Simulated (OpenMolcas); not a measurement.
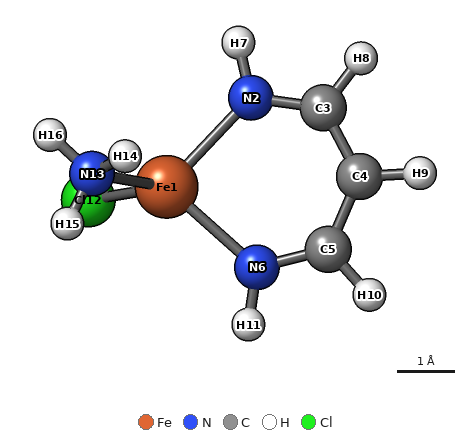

**Figure 1.** The input geometry (ball-and-stick view, seen at a tilt; atoms are numbered from 1 in the order of the input). Sticks mark near contacts.

**C3H8ClFeN3: single-point calculation (part 1 of 2)**

C3H8ClFeN3 (Fe(nacnacH)Cl(NH3)), multiplicity 5, SMILES [NH3]->[Fe]1([Cl])[NH]C=CC=[NH]->1, computed with NEVPT2/ANO-RCC-VDZ, DKH2 (OpenMolcas 26.06).

The geometry comes from this level: GFN2-xTB.

Input
```
* C3H8ClFeN3 NEVPT2

&GATEWAY
 COORD=coord.xyz
 BASIS=ANO-RCC-VDZ
 GROUP=NoSym
 RICD

&SEWARD

&RASSCF
 FILEORB=$CurrDir/step2.RasOrb
 SPIN=5
 NACTEL=12 0 0
 INACTIVE=39
 RAS2=8
 ORBLISTING=Nothing
 ORBAPPEAR=Compact

&CASPT2
 SC-NEVPT2
```

File coord.xyz
```
16

Fe    -0.975220     0.673960    -0.704870
N     -0.590710     0.524090     1.413620
C      0.587090     0.331920     1.946460
C      1.801690     0.214770     1.270290
C      2.041990     0.331090    -0.098770
N      1.152560     0.520910    -1.037560
H     -1.322190     0.610320     2.115470
H      0.666430     0.257520     3.036360
H      2.672020     0.054070     1.889300
H      3.097890     0.258490    -0.381150
H      1.576860     0.607500    -1.958010
Cl    -2.131220     2.240090    -1.516920
N     -2.024330    -1.426450    -1.415050
H     -1.642880    -2.216700    -0.907960
H     -1.886180    -1.590260    -2.406340
H     -3.023800    -1.391320    -1.244870
```

Launch command:
```bash
export MOLCAS_MEM=1860
pymolcas step10.input > step10.log
```

Log
```
--- Start Module: gateway ---

                                              &GATEWAY

                       available to each process: 1.9 GB of memory, 1 thread

++    Symmetry information:
      ---------------------

                    Character Table for C1

                             E
                    a        1  x, y, xy, Rz, z, xz, Ry, yz, Rx, I
--

++    Basis set information:
      ----------------------

      Basis set label: FE.ANO-RCC...5S4P2D.

      Electronic valence basis set:
      ------------------
      Associated Effective Charge  26.000000 au
      Associated Actual Charge     26.000000 au
      Nuclear Model: Point charge

      Shell  nPrim  nBasis  Cartesian Spherical Contaminant
         s      21       5        X
         p      15       4        X
         d      10       2                 X

      Basis set label: N.ANO-RCC...3S2P.

      Electronic valence basis set:
      ------------------
      Associated Effective Charge   7.000000 au
      Associated Actual Charge      7.000000 au
      Nuclear Model: Point charge

      Shell  nPrim  nBasis  Cartesian Spherical Contaminant
         s      14       3        X
         p       9       2        X

      Basis set label: C.ANO-RCC...3S2P.

      Electronic valence basis set:
      ------------------
      Associated Effective Charge   6.000000 au
      Associated Actual Charge      6.000000 au
      Nuclear Model: Point charge

      Shell  nPrim  nBasis  Cartesian Spherical Contaminant
         s      14       3        X
         p       9       2        X

      Basis set label: N.ANO-RCC...3S2P.

      Electronic valence basis set:
      ------------------
      Associated Effective Charge   7.000000 au
      Associated Actual Charge      7.000000 au
      Nuclear Model: Point charge

      Shell  nPrim  nBasis  Cartesian Spherical Contaminant
         s      14       3        X
         p       9       2        X

      Basis set label: H.ANO-RCC...2S.

      Electronic valence basis set:
      ------------------
      Associated Effective Charge   1.000000 au
      Associated Actual Charge      1.000000 au
      Nuclear Model: Point charge

      Shell  nPrim  nBasis  Cartesian Spherical Contaminant
         s       8       2        X

      Basis set label: CL.ANO-RCC...4S3P.

      Electronic valence basis set:
      ------------------
      Associated Effective Charge  17.000000 au
      Associated Actual Charge     17.000000 au
      Nuclear Model: Point charge

      Shell  nPrim  nBasis  Cartesian Spherical Contaminant
         s      17       4        X
         p      12       3        X

      Basis set label: N.ANO-RCC...3S2P.

      Electronic valence basis set:
      ------------------
      Associated Effective Charge   7.000000 au
      Associated Actual Charge      7.000000 au
      Nuclear Model: Point charge

      Shell  nPrim  nBasis  Cartesian Spherical Contaminant
         s      14       3        X
         p       9       2        X

      Basis set label: H.ANO-RCC...2S.

      Electronic valence basis set:
      ------------------
      Associated Effective Charge   1.000000 au
      Associated Actual Charge      1.000000 au
      Nuclear Model: Point charge

      Shell  nPrim  nBasis  Cartesian Spherical Contaminant
         s       8       2        X
--

++    Molecular structure info:
      -------------------------

                    ************************************************
                    **** Cartesian Coordinates / bohr, angstrom ****
                    ************************************************

     Center  Label                x              y              z                     x              y              z
        1      FE1             -1.842899       1.273600      -1.332011             -0.975220       0.673960      -0.704870
        2      N2              -1.116280       0.990387       2.671355             -0.590710       0.524090       1.413620
        3      C3               1.109439       0.627238       3.678276              0.587090       0.331920       1.946460
        4      C4               3.404701       0.405856       2.400500              1.801690       0.214770       1.270290
        5      C5               3.858802       0.625669      -0.186648              2.041990       0.331090      -0.098770
        6      N6               2.178023       0.984377      -1.960704              1.152560       0.520910      -1.037560
        7      H7              -2.498577       1.153338       3.997659             -1.322190       0.610320       2.115470
        8      H8               1.259370       0.486642       5.737889              0.666430       0.257520       3.036360
        9      H9               5.049386       0.102177       3.570260              2.672020       0.054070       1.889300
       10      H10              5.854164       0.488475      -0.720269              3.097890       0.258490      -0.381150
       11      H11              2.979834       1.148009      -3.700103              1.576860       0.607500      -1.958010
       12      CL12            -4.027422       4.233157      -2.866563             -2.131220       2.240090      -1.516920
       13      N13             -3.825429      -2.695600      -2.674057             -2.024330      -1.426450      -1.415050
       14      H14             -3.104593      -4.188956      -1.715796             -1.642880      -2.216700      -0.907960
       15      H15             -3.564364      -3.005156      -4.547324             -1.886180      -1.590260      -2.406340
       16      H16             -5.714154      -2.629214      -2.352463             -3.023800      -1.391320      -1.244870

                    *************************************************
                    **** InterNuclear Distances / bohr, angstrom ****
                    *************************************************

     Atom centers         bohr        angstrom
   14 H14      13 N13     1.915198        1.013479
   15 H15      13 N13     1.916535        1.014187
   16 H16      13 N13     1.917058        1.014463
   11 H11       6 N6      1.922286        1.017230
    7 H7        2 N2      1.922597        1.017395
    9 H9        4 C4      2.040967        1.080033
    8 H8        3 C3      2.069843        1.095314
   10 H10       5 C5      2.070034        1.095415
    3 C3        2 N2      2.469736        1.306928
    6 N6        5 C5      2.470013        1.307075
    5 C5        4 C4      2.635880        1.394848
    4 C4        3 C3      2.636275        1.395057
   16 H16      15 H15     3.095213        1.637916
   15 H15      14 H14     3.103276        1.642183
   16 H16      14 H14     3.106115        1.643685
   11 H11       5 C5      3.659206        1.936368
    7 H7        3 C3      3.660132        1.936859
   10 H10       6 N6      3.911344        2.069794
    8 H8        2 N2      3.911663        2.069963
   10 H10       4 C4      3.968110        2.099833
    8 H8        4 C4      3.968266        2.099916
    9 H9        5 C5      3.975662        2.103830
    9 H9        3 C3      3.976246        2.104139
   12 CL12      1 FE1     3.985721        2.109153
    2 N2        1 FE1     4.078618        2.158312
    6 N6        1 FE1     4.080038        2.159063
   11 H11      10 H10     4.192394        2.218519
    8 H8        7 H7      4.194645        2.219711
   10 H10       9 H9      4.382411        2.319072
    9 H9        8 H8      4.382996        2.319381
    4 C4        2 N2      4.566651        2.416568
    6 N6        4 C4      4.567223        2.416871
   13 N13       1 FE1     4.635306        2.452898
    5 C5        3 C3      4.743062        2.509920
    7 H7        1 FE1     5.371197        2.842315
   11 H11       1 FE1     5.374233        2.843921
   16 H16       1 FE1     5.591055        2.958659
   14 H14       1 FE1     5.619491        2.973707
   15 H15       1 FE1     5.622226        2.975154
--

            Nuclear Potential Energy            658.03537878 au

--- Stop Module: gateway /rc=_RC_ALL_IS_WELL_ ---
--- Module gateway spent 2 seconds ---

--- Start Module: seward ---

                                              &SEWARD

                       available to each process: 1.9 GB of memory, 1 thread

               SEWARD will generate:
                  Multipole Moment integrals up to order  2
                  Kinetic Energy integrals
                  Nuclear Attraction integrals (point charge)
                  One-Electron Hamiltonian integrals
                  Velocity integrals
                  Relativistic Douglas-Kroll-Hess integrals:
                    - Parametrization         : EXP
                    - DKH order of Hamiltonian: 2
                    - DKH order of Properties : 0
                         - multipole moment operators
                         - electric potential operators
                         - contact operators
                  Orbital angular momentum around ( -1.0277   1.2577  -0.7417 )
                  Velocity quadrupole around ( -1.0277   1.2577  -0.7417 )
                  Atomic mean-field integrals
                  RI decomposed two-electron repulsion integrals stored Cholesky style
                   - acCD auxiliary basis
                   - CD Threshold:   1.00E-04

                   Integrals are discarded if absolute value <: 1.00E-14
                   Integral cutoff threshold is set to       <: 1.00E-16

            Nuclear Potential Energy            658.03537878 au

      Basis set specifications :
      Symmetry species         a
      Basis functions          110

--- Stop Module: seward /rc=_RC_ALL_IS_WELL_ ---
--- Module seward spent 3 seconds ---

--- Start Module: rasscf ---

                                              &RASSCF

                       available to each process: 1.9 GB of memory, 1 thread

      Header of the ONEINT file:
      --------------------------

      OrdInt status: non-squared

      Cartesian coordinates in angstrom:
      -----------------------------------------------------
      No.  Label        X            Y            Z
      -----------------------------------------------------
       1   FE1       -0.97522000   0.67396000  -0.70487000
       2   N2        -0.59071000   0.52409000   1.41362000
       3   C3         0.58709000   0.33192000   1.94646000
       4   C4         1.80169000   0.21477000   1.27029000
       5   C5         2.04199000   0.33109000  -0.09877000
       6   N6         1.15256000   0.52091000  -1.03756000
       7   H7        -1.32219000   0.61032000   2.11547000
       8   H8         0.66643000   0.25752000   3.03636000
       9   H9         2.67202000   0.05407000   1.88930000
      10   H10        3.09789000   0.25849000  -0.38115000
      11   H11        1.57686000   0.60750000  -1.95801000
      12   CL12      -2.13122000   2.24009000  -1.51692000
      13   N13       -2.02433000  -1.42645000  -1.41505000
      14   H14       -1.64288000  -2.21670000  -0.90796000
      15   H15       -1.88618000  -1.59026000  -2.40634000
      16   H16       -3.02380000  -1.39132000  -1.24487000
      -----------------------------------------------------
      Nuclear repulsion energy =  658.03537878

++    Wave function specifications:
      -----------------------------

      Number of closed shell electrons          78
      Number of electrons in active shells      12
      Max number of holes in RAS1 space          0
      Max nr of electrons in RAS3 space          0
      Number of inactive orbitals               39
      Number of active orbitals                  8
      Number of secondary orbitals              63
      Spin quantum number                      2.0
      State symmetry                             1
--

++    Orbital specifications:
      -----------------------

      Symmetry species                           1
                                                 a
      Frozen orbitals                            0
      Inactive orbitals                         39
      Active orbitals                            8
      RAS1 orbitals                              0
      RAS2 orbitals                              8
      RAS3 orbitals                              0
      Secondary orbitals                        63
      Deleted orbitals                           0
      Number of basis functions                110
--

++    CI expansion specifications:
      ----------------------------

      Number of CSFs                            70
      Number of determinants                    70
      Number of root(s) required                 1
      Root chosen for geometry opt.              1
      CI root used                               1

      highest root included in the CI            1
      max. size of the explicit Hamiltonian     70
--

++    Optimization specifications:
      ----------------------------

      RASSCF algorithm: LK RI/DF
      Maximum number of macro iterations       200
      Maximum number of SX iterations          100
      Threshold for RASSCF energy            1.000E-08
      Threshold for max MO rotation          1.000E-01
      Threshold for max BLB element          1.000E-04
      Level shift parameter                  5.000E-01
      Make Quasi-Newton update
--

      The MO-coefficients are taken from the file:
      step2.RasOrb
      Title: RASSCF average (pseudo-natural) orbitals

      Total molecular charge    0.00

      ************************************************************************************************************************
      *                                            Wave function control section                                             *
      ************************************************************************************************************************
```

Timing: the OpenMolcas run behind this (16 atoms in its input) took 19 s on one thread of Arm Neoverse V1. The host was shared, so the time is rough.
